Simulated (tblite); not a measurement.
**Geometry relaxation, with input and output: C5H10F2SSi (part 1 of 2)**

The run: geometry relaxation of C5H10F2SSi. Method and program: GFN2-xTB geometry optimisation, gas phase (tblite 0.8.0).

It belongs to a series of runs on one base structure; here: H on Si replaced by cPr.

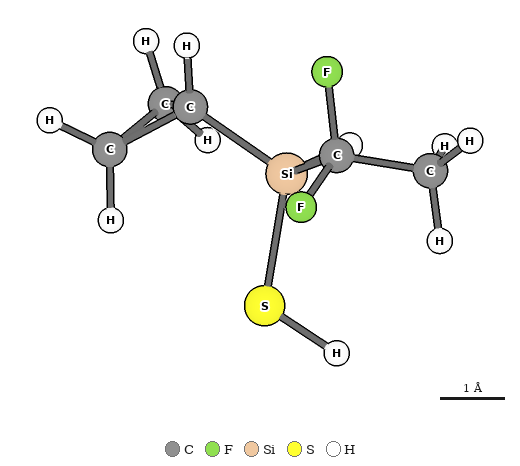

Fig. 1: The input geometry (ball-and-stick view, seen at a tilt). Bond lengths as drawn: C–C 1.50 to 1.52 Å, C–F 1.38 Å, C–H 1.09 to 1.11 Å, C–Si 1.86 Å, H–S 1.40 Å, H–Si 1.48 Å and S–Si 2.14 Å.

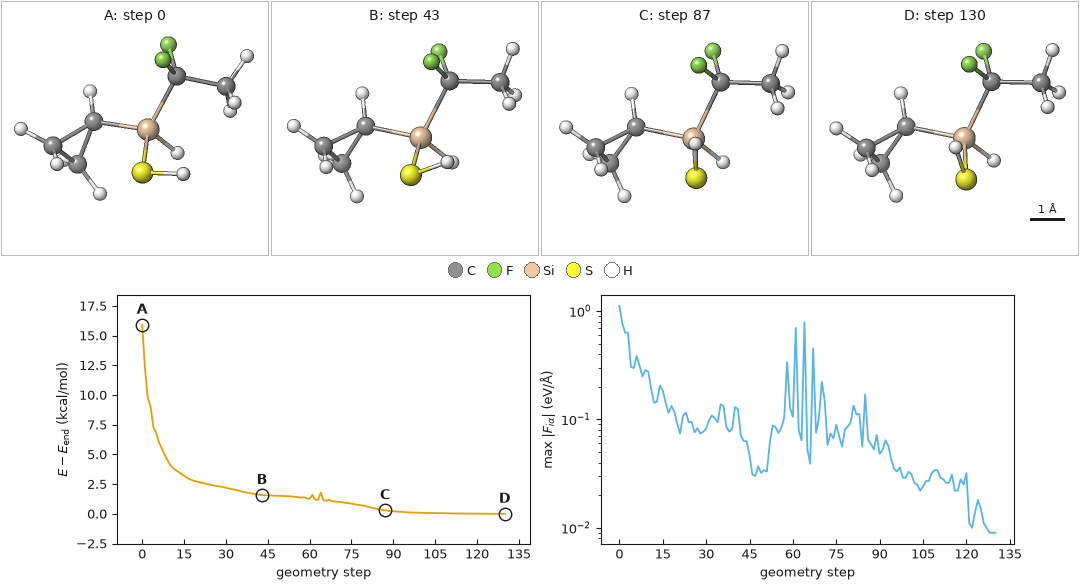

Fig. 2: Frames of the relaxation (ball-and-stick view, seen at a tilt) above the curves, on which the letters mark them (steps are counted from 0).

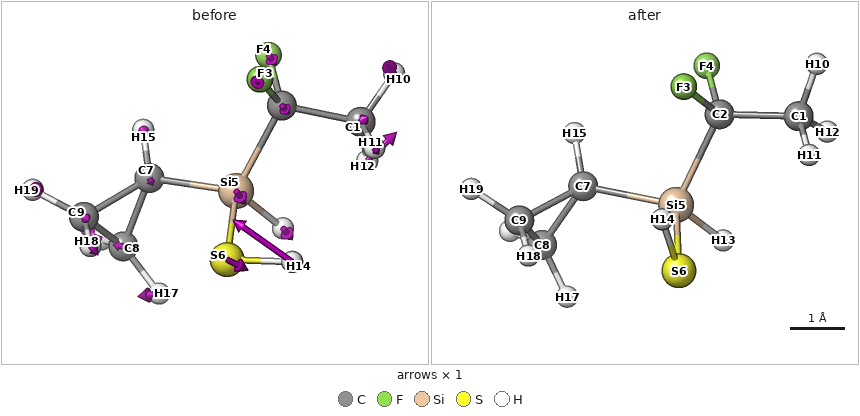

Fig. 3: Before (left) and after (right) the relaxation, at one scale (ball-and-stick view, seen at a tilt). The pink arrows give the displacements, at true length. The energy falls by 15.9 kcal/mol in 130 geometry steps. The largest force component goes from 1.1 to 0.009 eV/Å. H14 moves most after the best rigid fit: 1.38 Å. Largest moves by element: H 1.38 Å, S 0.50 Å, Si 0.42 Å, F 0.37 Å, C 0.29 Å. Among the contacts that change: C2–Si5 1.861 → 1.943 Å, S6–H14 1.403 → 1.326 Å, C8–H17 1.114 → 1.080 Å, C1–H10 1.110 → 1.088 Å. Among the angles that change: Si5–S6–H14 110.0° → 96.1°, C1–C2–Si5 105.7° → 116.1°, C7–Si5–H13 105.7° → 115.5°. (Atoms are counted from 1 in the order of the input.)

The input that produced these results follows, with the program's output.

## Input file
```
{"job": {"kind": "relax", "xc": "GFN2-xTB", "basis": "xTB"}, "charge": 0, "multiplicity": 1}
C     -2.835700    -0.290500    -0.031900
C     -1.600700    -0.507400     0.805200
F     -1.691800     0.057800     2.058600
F     -1.434500    -1.868300     0.937200
Si    -0.195000     0.227400    -0.168600
S     -0.051600     2.343400     0.092400
C      1.428900    -0.645700     0.110700
C      2.457600    -0.303800    -0.959200
C      2.653200     0.181500     0.444600
H     -3.667300    -0.975100     0.235500
H     -3.151100     0.764200     0.133500
H     -2.499800    -0.412600    -1.085900
H     -0.526700     0.007300    -1.592700
H     -1.323600     2.925700    -0.009000
H      1.394200    -1.706200     0.384800
H      3.051500    -1.147600    -1.321300
H      2.105400     0.394000    -1.753400
H      2.475600     1.265800     0.627000
H      3.401500    -0.300500     1.084800
```

The first line tells a small driver script what to run in tblite; the rest is the geometry in Å.

Run as:
```bash
OMP_NUM_THREADS=1 python <driver script> task.json out
```

## Output
```
step      E/eV     max force
  0    -822.26771    1.446
  1    -822.42645    0.959
  2    -822.53399    0.636
  3    -822.56654    0.634
  4    -822.64032    0.369
  5    -822.66152    0.332
  6    -822.69678    0.386
  7    -822.71812    0.322
  8    -822.74156    0.280
  9    -822.76106    0.318
 10    -822.77880    0.350
 11    -822.79016    0.231
 12    -822.79791    0.192
 13    -822.80458    0.189
 14    -822.81150    0.237
 15    -822.81882    0.232
 16    -822.82565    0.195
 17    -822.83125    0.150
 18    -822.83545    0.145
 19    -822.83847    0.126
 20    -822.84102    0.107
 21    -822.84348    0.108
 22    -822.84584    0.129
 23    -822.84824    0.142
 24    -822.85073    0.119
 25    -822.85312    0.117
 26    -822.85506    0.093
 27    -822.85653    0.094
 28    -822.85798    0.097
 29    -822.85999    0.110
 30    -822.86255    0.100
 31    -822.86504    0.103
 32    -822.86707    0.120
 33    -822.86903    0.133
 34    -822.87153    0.131
 35    -822.87460    0.138
 36    -822.87728    0.133
 37    -822.87909    0.095
 38    -822.88056    0.080
 39    -822.88235    0.104
 40    -822.88463    0.134
 41    -822.88682    0.129
 42    -822.88835    0.089
 43    -822.88927    0.068
 44    -822.88988    0.067
 45    -822.89048    0.050
 46    -822.89105    0.036
 47    -822.89132    0.036
 48    -822.89165    0.046
 49    -822.89192    0.040
 50    -822.89220    0.037
 51    -822.89254    0.042
 52    -822.89310    0.073
 53    -822.89392    0.108
 54    -822.89492    0.112
 55    -822.89595    0.078
 56    -822.89701    0.093
 57    -822.89833    0.109
 58    -822.89741    0.371
 59    -822.90114    0.138
 60    -822.90295    0.114
 61    -822.88841    0.869
 62    -822.90594    0.099
 63    -822.90733    0.068
 64    -822.88067    1.025
 65    -822.90876    0.055
 66    -822.90977    0.053
 67    -822.90610    0.549
 68    -822.91168    0.077
 69    -822.91247    0.102
 70    -822.91355    0.248
 71    -822.91441    0.156
 72    -822.91584    0.064
 73    -822.91745    0.081
 74    -822.91917    0.082
 75    -822.92030    0.089
 76    -822.92278    0.070
 77    -822.92443    0.073
 78    -822.92573    0.082
 79    -822.92702    0.092
 80    -822.92887    0.104
 81    -822.93232    0.167
 82    -822.93482    0.133
 83    -822.93695    0.134
 84    -822.93922    0.072
 85    -822.94095    0.178
 86    -822.94344    0.080
 87    -822.94504    0.067
 88    -822.94659    0.069
 89    -822.94740    0.090
 90    -822.94823    0.063
 91    -822.94914    0.061
 92    -822.94984    0.073
 93    -822.95080    0.067
 94    -822.95160    0.053
 95    -822.95230    0.048
 96    -822.95278    0.041
 97    -822.95310    0.037
 98    -822.95335    0.037
 99    -822.95364    0.041
100    -822.95398    0.045
101    -822.95430    0.033
102    -822.95453    0.028
103    -822.95471    0.028
104    -822.95491    0.029
105    -822.95514    0.034
106    -822.95534    0.031
107    -822.95550    0.028
108    -822.95566    0.041
109    -822.95586    0.042
110    -822.95606    0.040
111    -822.95619    0.033
112    -822.95628    0.029
113    -822.95637    0.026
114    -822.95650    0.028
115    -822.95667    0.031
116    -822.95684    0.028
117    -822.95699    0.029
118    -822.95713    0.031
119    -822.95724    0.033
120    -822.95733    0.035
121    -822.95739    0.013
122    -822.95742    0.013
123    -822.95746    0.015
124    -822.95749    0.019
125    -822.95754    0.015
126    -822.95759    0.015
127    -822.95763    0.014
128    -822.95768    0.013
129    -822.95771    0.012
130    -822.95774    0.010
```

## Trajectory as extended XYZ (Å, eV, eV/Å), 12 of the 131 frames kept, from step=0 to step=130
```
19
Properties=species:S:1:pos:R:3:forces:R:3 step=0 energy=-822.26771
C    -2.8357   -0.2905   -0.0319   -0.6670   0.6010  -0.0940
C    -1.6007   -0.5074    0.8052   -0.7710  -0.3920   0.1110
F    -1.6918    0.0578    2.0586   -0.2480  -0.6260  -0.1990
F    -1.4345   -1.8683    0.9372    0.1180   0.2100   0.5400
Si   -0.1950    0.2274   -0.1686    1.1160   0.3350  -0.8570
S    -0.0516    2.3434    0.0924   -0.6500   0.9250   0.0260
C     1.4289   -0.6457    0.1107    0.3230   0.0670  -0.2810
C     2.4576   -0.3038   -0.9592   -0.3600   0.0130  -0.2050
C     2.6532    0.1815    0.4446   -0.2980   0.2290  -0.0620
H    -3.6673   -0.9751    0.2355    0.5710   0.4480  -0.2380
H    -3.1511    0.7642    0.1335    0.0060  -0.7480  -0.2480
H    -2.4998   -0.4126   -1.0859   -0.9100  -0.0890   0.7720
H    -0.5267    0.0073   -1.5927    0.0350   0.0720   0.0480
H    -1.3236    2.9257   -0.0090    1.0260  -0.9280   0.0840
H     1.3942   -1.7062    0.3848    0.0900   0.5280   0.1970
H     3.0515   -1.1476   -1.3213   -0.1120   0.5310   0.0890
H     2.1054    0.3940   -1.7534    0.6760  -0.5520   0.7920
H     2.4756    1.2658    0.6270    0.3140  -1.0540  -0.0420
H     3.4015   -0.3005    1.0848   -0.2600   0.4280  -0.4330
19
Properties=species:S:1:pos:R:3:forces:R:3 step=12 energy=-822.79791
C    -2.9551   -0.2957   -0.0134   -0.0610   0.0940   0.0040
C    -1.6569   -0.4808    0.7424    0.0230  -0.0440  -0.0530
F    -1.8032    0.0077    2.0161    0.0830  -0.0080  -0.0820
F    -1.3990   -1.8176    0.9200   -0.0650  -0.0700   0.0080
Si   -0.1525    0.2710   -0.2244   -0.0500   0.0940  -0.0970
S     0.0572    2.3773    0.1092   -0.0560   0.0420   0.0530
C     1.4604   -0.6049    0.0796   -0.0240   0.0080   0.0070
C     2.5202   -0.3162   -0.9570   -0.0460  -0.0630  -0.0570
C     2.6901    0.1840    0.4266   -0.0390   0.0240   0.1060
H    -3.7364   -0.9548    0.3584    0.0510  -0.0240   0.0410
H    -3.2653    0.7347    0.1274   -0.1120   0.0780  -0.0080
H    -2.7966   -0.4694   -1.0737   -0.0710  -0.1190   0.0460
H    -0.5301    0.1197   -1.6356   -0.0410  -0.0150  -0.0470
H    -1.2372    2.6386    0.0087    0.0050   0.0880   0.0430
H     1.3866   -1.6047    0.4827    0.1420  -0.1020  -0.0790
H     3.1396   -1.1216   -1.3082    0.0920  -0.1380   0.0230
H     2.2799    0.4004   -1.7253   -0.0180   0.0330  -0.0580
H     2.5608    1.2363    0.6132    0.1120   0.1180   0.0170
H     3.4277   -0.2949    1.0460    0.0740   0.0020   0.1330
19
Properties=species:S:1:pos:R:3:forces:R:3 step=24 energy=-822.85073
C    -3.0205   -0.2990    0.0080   -0.0160   0.0260  -0.0130
C    -1.6687   -0.4748    0.6773   -0.0560  -0.0520   0.0080
F    -1.7312    0.0160    1.9575   -0.0110   0.0310  -0.0170
F    -1.4521   -1.8204    0.8534    0.0940  -0.0610  -0.0400
Si   -0.1523    0.2770   -0.2870   -0.0300  -0.0420   0.0240
S     0.0431    2.3668    0.1567    0.0380   0.0740   0.0030
C     1.4787   -0.5793    0.0588   -0.0080  -0.0300  -0.0240
C     2.5785   -0.3324   -0.9465    0.0290   0.0220   0.0330
C     2.7133    0.1941    0.4406    0.0040   0.0050  -0.0600
H    -3.7552   -0.9475    0.4842    0.0290   0.0370   0.0180
H    -3.3486    0.7312    0.0978    0.0250   0.0770   0.0610
H    -2.9548   -0.5510   -1.0460    0.0440  -0.0780   0.0090
H    -0.5462    0.1527   -1.6938    0.0140  -0.0060  -0.0680
H    -1.2406    2.6783    0.0744   -0.0260  -0.0050   0.0310
H     1.4298   -1.5866    0.4525   -0.0680  -0.0140  -0.0010
H     3.1911   -1.1682   -1.2549   -0.0310   0.0570   0.0350
H     2.3792    0.3787   -1.7360    0.0510  -0.0560   0.0200
H     2.6247    1.2602    0.5932    0.0040  -0.0370   0.0010
H     3.4218   -0.2864    1.1023   -0.0850   0.0520  -0.0200
19
Properties=species:S:1:pos:R:3:forces:R:3 step=35 energy=-822.87460
C    -3.0312   -0.3077    0.0376    0.0600   0.0410  -0.0010
C    -1.6512   -0.4862    0.6339    0.1380  -0.0030   0.0100
F    -1.6714   -0.0224    1.9271    0.0560   0.0110  -0.0200
F    -1.3918   -1.8295    0.7683    0.0060  -0.0360  -0.0340
Si   -0.1663    0.3077   -0.3652   -0.0670  -0.0350   0.0630
S     0.0317    2.3867    0.1487    0.0450   0.0000  -0.0530
C     1.4514   -0.5611    0.0081   -0.0130  -0.0190   0.0020
C     2.6119   -0.3567   -0.9333    0.0800   0.0580   0.0550
C     2.6711    0.2062    0.4464    0.0380  -0.0040  -0.0570
H    -3.7617   -0.8786    0.6066    0.0030  -0.0170   0.0260
H    -3.2923    0.7442    0.0817   -0.0600   0.0710  -0.0470
H    -3.0337   -0.6453   -0.9927    0.0000  -0.0170  -0.0410
H    -0.5276    0.1782   -1.7813   -0.0550   0.0410   0.0100
H    -1.2536    2.6939    0.1931   -0.0600  -0.0230   0.0230
H     1.3607   -1.5609    0.4113   -0.0110  -0.0450   0.0500
H     3.2385   -1.2065   -1.1692   -0.0830   0.0430   0.0060
H     2.4850    0.3313   -1.7577    0.0080  -0.0430   0.0490
H     2.5918    1.2786    0.5627   -0.0200  -0.0750   0.0100
H     3.3288   -0.2627    1.1666   -0.0650   0.0500  -0.0530
```

Run time: the GFN2-xTB geometry optimisation behind this (19 atoms in its input) needed 1.3 s (wall time) on one thread of Arm Neoverse V1, with a peak memory of 0.18 GiB. The host was shared, so the time is rough.
